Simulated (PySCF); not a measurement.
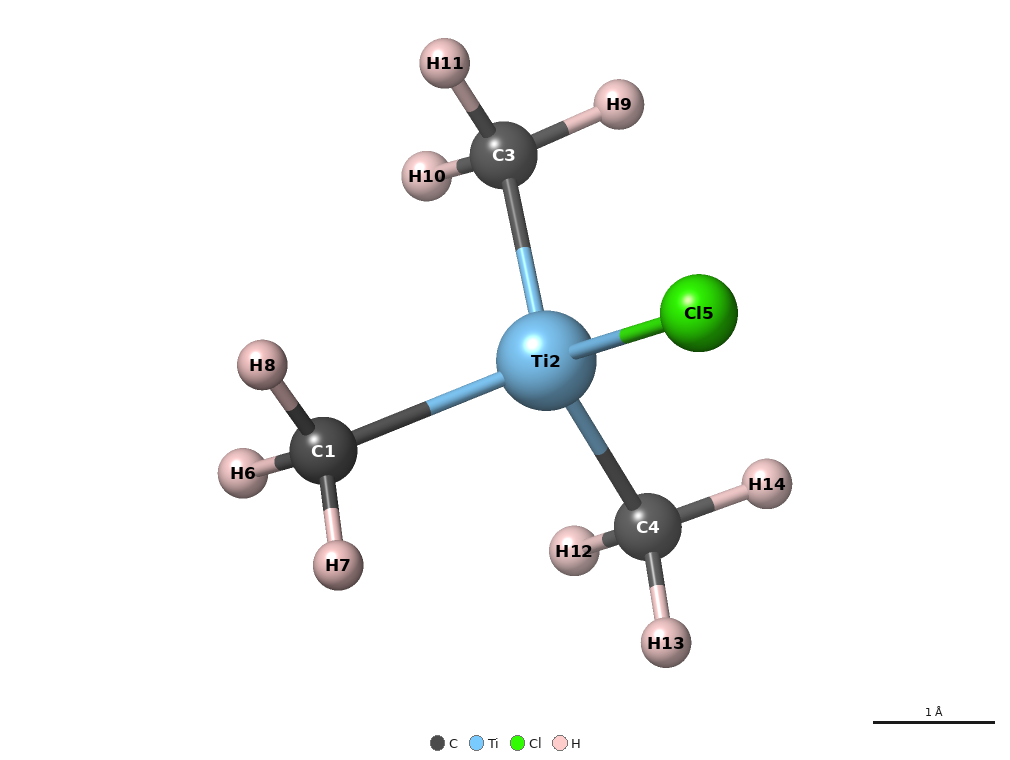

Numbered structure. Charge 0, singlet. The computed structure is the end point of a GFN2-xTB optimisation. No frequency run is at hand to confirm it as a minimum.

Estimate the angles C1–Ti2–C3, C1–Ti2–Cl5, Ti2–C3–H10, Ti2–C3–H9, Ti2–C1–H6, Ti2–C1–H7, Ti2–C1–H8.

| angle | degrees |
| --- | --- |
| C1–Ti2–C3 | 106.6 |
| C1–Ti2–Cl5 | 112.2 |
| Ti2–C3–H10 | 113.6 |
| Ti2–C3–H9 | 109.9 |
| Ti2–C1–H6 | 113.6 |
| Ti2–C1–H7 | 110.0 |
| Ti2–C1–H8 | 109.7 |

The calculation behind this (14 atoms in its input) needed 49 s of wall time on one thread (processor not recorded).
